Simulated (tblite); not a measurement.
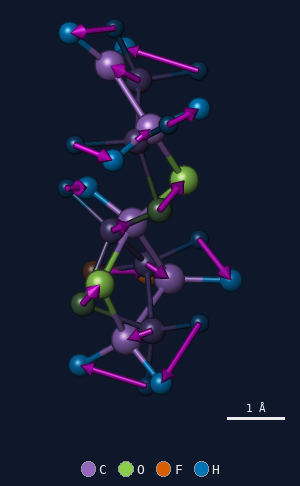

A relaxation of C5H8FO2 (multiplicity 2). The starting structure is drawn faded, the final one solid; purple arrows show the displacements, at their true length. The two geometries are superimposed by the best rigid fit.

A ball-and-stick model, seen from a free direction.

Level of theory: tblite 0.8.0, GFN2-xTB geometry optimisation, gas phase. 

Atoms of which element are displaced furthest, and by how much?

Answer. Hydrogen: up to 1.37 Å, against 1.00 Å for fluorine.

What did the optimiser do to the structure, and how much energy did it gain?

Answer. Over 115 geometry steps the energy falls by 134.9 kJ/mol. The atom that moves furthest after the best rigid fit is an H atom (1.37 Å). By element the largest moves are H 1.37 Å, F 1.00 Å, O 0.84 Å, C 0.69 Å. Some distances before and after: C–O 1.374 → 1.428 Å, C–H 1.115 → 1.072 Å, C–H 1.140 → 1.101 Å, C–C 1.499 → 1.532 Å. Among the angles between lasting bonds that change: C–C–H 108.9° → 120.0°, C–C–H 109.7° → 119.9°, H–C–H 111.1° → 119.7°. Groups turn about C–O by about 50°.

The GFN2-xTB geometry optimisation behind this (16 atoms in its input) took 0.68 s of wall time on one thread of AMD EPYC 7B13, with a peak memory of 0.18 GiB. The host was shared with other jobs.
